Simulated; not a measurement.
**CH4SeSn: geometry optimisation**

Aim: relax CH4SeSn at this level.

Program: an electronic-structure code. Level of theory: RHF/def2-SVPD. These are calculated values, not measurements.

### 1 The system as given

SMILES `[CH2]1[Se][SnH2]1`, 7 atoms, charge 0, spin multiplicity 1.

Atoms are counted from 1 here; the program's logs count them from 0.

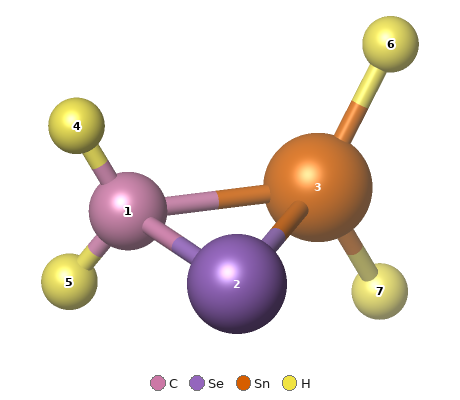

The starting geometry (carbon pink, selenium purple, tin orange, hydrogen yellow); atoms are numbered from 1 in the order of the file.

Coordinates:

```xyz
7
CH4SeSn
C    -0.7231   -0.4401   -0.7090
Se   -0.3573   -1.7170    0.8213
Sn    0.7107    0.5805    0.5277
H    -1.7533   -0.0504   -0.7183
H    -0.3742   -0.8125   -1.6852
H     0.1886    1.7944    1.6192
H     2.3700    0.5771    0.0985
```

### 2 Relaxation

File input.yaml:

```yaml
crystal:
  periodic: [false, false, false]
  atoms:
    - { symbol: C, position_ang: [-0.72308, -0.440135, -0.709026] }
    - { symbol: Se, position_ang: [-0.357312, -1.716983, 0.821308] }
    - { symbol: Sn, position_ang: [0.710683, 0.580499, 0.527718] }
    - { symbol: H, position_ang: [-1.753308, -0.050372, -0.718332] }
    - { symbol: H, position_ang: [-0.374231, -0.812481, -1.685214] }
    - { symbol: H, position_ang: [0.188613, 1.794415, 1.619228] }
    - { symbol: H, position_ang: [2.370035, 0.577056, 0.098517] }
basis:
  gaussian: { orbitals: def2-SVPD }
hamiltonian:
  xc: hf
output:
  forces: true
relax:
  f_tol: 0.003
  max_steps: 120
```

Started as:

```
$ dft run input.yaml --threads 1 --pin off --max-ram 2560MiB --backend cpu --events-out ev --progress --plain --runs-dir out
```

Log:

```text
Warning: RAYON_NUM_THREADS=1 ignored (pool sized by the plan → 1); use --threads N
The last accepted step is kept in <dir> (removed where the run ends without a failure and the disk answers)
Engine: dft, aarch64-unknown-linux-gnu
Functional definition: HF
  exchange = exact_x
  correlation = 0
1427 factors; integrals over basis functions are off by at most 2.4e-4 eV
mean field evaluation 1: about -72190.7892 eV, gradient 2.0e1 eV
mean field evaluation 2: about -72190.8280 eV, gradient 2.0e1 eV
mean field evaluation 4: about -72192.3508 eV, gradient 2.6e0 eV
mean field evaluation 8: about -72192.3807 eV, gradient 4.9e-4 eV
mean field -72192.38066846 eV, -2653.0210558127 hartree, gradient 1.6e-5 eV, S^2 0.000000; 0 other end points of the search recorded, 0 dependent functions left out
the calculation of the forces begins
reference -72192.38066846 eV, -2653.0210558127 hartree; 33, 33 occupied and 92, 92 virtual orbitals, 1427 factors
relax step   1: F+E_penalty+E_count = -72192.38066846 eV  Δ(F+E_penalty+E_count) = +0.000e0 eV  max|allowed force component| = 6.011e-1 eV/Å  Δτ_max = 0.0000 Å  (35 SCF iters, accepted)
these checks for a lower state are left out or cut short: starts, cluster_reference, orbital_swaps, neighbouring_geometries, increment
1427 factors; integrals over basis functions are off by at most 2.4e-4 eV
mean field evaluation 16: about -72192.4008 eV, gradient 8.3e-4 eV
mean field -72192.40080061 eV, -2653.0217956555 hartree, gradient 2.0e-5 eV, S^2 0.000000; 0 other end points of the search recorded, 0 dependent functions left out
the calculation of the forces begins
reference -72192.40080061 eV, -2653.0217956555 hartree; 33, 33 occupied and 92, 92 virtual orbitals, 1427 factors
relax step   2: F+E_penalty+E_count = -72192.40080061 eV  Δ(F+E_penalty+E_count) = -2.013e-2 eV  max|allowed force component| = 2.645e-1 eV/Å  Δτ_max = 0.0639 Å  (33 SCF iters, accepted)
these checks for a lower state are left out or cut short: starts, cluster_reference, orbital_swaps, neighbouring_geometries, increment
1427 factors; integrals over basis functions are off by at most 2.4e-4 eV
mean field -72192.41250639 eV, -2653.0222258349 hartree, gradient 2.2e-5 eV, S^2 0.000000; 0 other end points of the search recorded, 0 dependent functions left out
the calculation of the forces begins
reference -72192.41250639 eV, -2653.0222258349 hartree; 33, 33 occupied and 92, 92 virtual orbitals, 1427 factors
relax step   3: F+E_penalty+E_count = -72192.41250639 eV  Δ(F+E_penalty+E_count) = -1.171e-2 eV  max|allowed force component| = 8.437e-2 eV/Å  Δτ_max = 0.0331 Å  (34 SCF iters, accepted)
these checks for a lower state are left out or cut short: starts, cluster_reference, orbital_swaps, neighbouring_geometries, increment
1427 factors; integrals over basis functions are off by at most 2.4e-4 eV
mean field -72192.41282210 eV, -2653.0222374374 hartree, gradient 9.9e-6 eV, S^2 0.000000; 0 other end points of the search recorded, 0 dependent functions left out
the calculation of the forces begins
reference -72192.41282210 eV, -2653.0222374374 hartree; 33, 33 occupied and 92, 92 virtual orbitals, 1427 factors
relax step   4: F+E_penalty+E_count = -72192.41282210 eV  Δ(F+E_penalty+E_count) = -3.157e-4 eV  max|allowed force component| = 1.918e-2 eV/Å  Δτ_max = 0.0042 Å  (27 SCF iters, accepted)
these checks for a lower state are left out or cut short: starts, cluster_reference, orbital_swaps, neighbouring_geometries, increment
1427 factors; integrals over basis functions are off by at most 2.4e-4 eV
mean field evaluation 32: about -72192.3618 eV, gradient 3.5e-1 eV
mean field -72192.41286526 eV, -2653.0222390232 hartree, gradient 8.7e-5 eV, S^2 0.000000; 0 other end points of the search recorded, 0 dependent functions left out
the calculation of the forces begins
reference -72192.41286526 eV, -2653.0222390232 hartree; 33, 33 occupied and 92, 92 virtual orbitals, 1427 factors
relax step   5: F+E_penalty+E_count = -72192.41286526 eV  Δ(F+E_penalty+E_count) = -4.315e-5 eV  max|allowed force component| = 2.931e-3 eV/Å  Δτ_max = 0.0018 Å  (25 SCF iters, accepted)
1427 factors; integrals over basis functions are off by at most 2.4e-4 eV
mean field -72192.41286526 eV, -2653.0222390232 hartree, gradient 8.7e-5 eV, S^2 0.000000; 1 other end points of the search recorded, 0 dependent functions left out
the calculation of the forces begins
reference -72192.41286526 eV, -2653.0222390232 hartree; 33, 33 occupied and 92, 92 virtual orbitals, 1427 factors
Total energy: -72192.41286526 eV, -2653.0222390232 hartree
Atom 0 at    -0.712598    -0.426296    -0.706254 Å, force     0.001766     0.000275     0.002931 eV/Å
Atom 1 at    -0.365961    -1.711131     0.809392 Å, force    -0.000746    -0.000687    -0.000693 eV/Å
Atom 2 at     0.705866     0.555871     0.540024 Å, force    -0.000297     0.000733    -0.000694 eV/Å
Atom 3 at    -1.731384    -0.058394    -0.719423 Å, force    -0.000130     0.000278    -0.000692 eV/Å
Atom 4 at    -0.381801    -0.808593    -1.664293 Å, force    -0.000257    -0.000619    -0.000785 eV/Å
Atom 5 at     0.206084     1.783843     1.594252 Å, force     0.000300    -0.000164     0.000042 eV/Å
Atom 6 at     2.341194     0.596700     0.100500 Å, force    -0.000636     0.000183    -0.000109 eV/Å
Dipole moment:     0.198199     0.595895    -0.190228 e Å
```

It took 53 s on 1 thread of Arm Neoverse N1, shared host; peak memory 0.32 GiB.

Step by step:

```
step  energy from step 1 (eV)  largest force component (eV/Å)
   1                   0.0000                          0.6011
   2                  -0.0201                          0.2645
   3                  -0.0318                          0.0844
   4                  -0.0322                          0.0192
   5                  -0.0322                          0.0029
```

Bond lengths before and after, largest changes first:

```
   bond  before (Å)  after (Å)  change (Å)
Se2–Sn3       2.551      2.522      -0.028
 C1–Sn3       2.151      2.128      -0.023
 Sn3–H7       1.714      1.694      -0.020
 Sn3–H6       1.714      1.694      -0.020
  C1–H4       1.102      1.083      -0.018
  C1–H5       1.101      1.083      -0.018
 C1–Se2       2.026      2.017      -0.009
```

### 3 Results

| quantity | value |
| --- | --- |
| energy gained | 0.0322 eV |
| root mean square move | 0.026 Å |
| dipole moment | 3.15 D |

In words: Bond lengths: C1–Se2 2.017 Å, C1–Sn3 2.128 Å, C1–H4 1.083 Å, C1–H5 1.083 Å, Se2–Sn3 2.522 Å, Sn3–H6 1.694 Å, Sn3–H7 1.694 Å. Angles: Se2–C1–Sn3 74.9°, Se2–C1–H4 112.8°, Se2–C1–H5 112.8°, Sn3–C1–H4 118.5°, Sn3–C1–H5 118.5°, H4–C1–H5 113.3°, C1–Se2–Sn3 54.6°, C1–Sn3–Se2 50.5°, C1–Sn3–H6 120.2°, C1–Sn3–H7 120.2°, Se2–Sn3–H6 117.4°, Se2–Sn3–H7 117.4°, H6–Sn3–H7 115.4°. No frequencies were computed here.
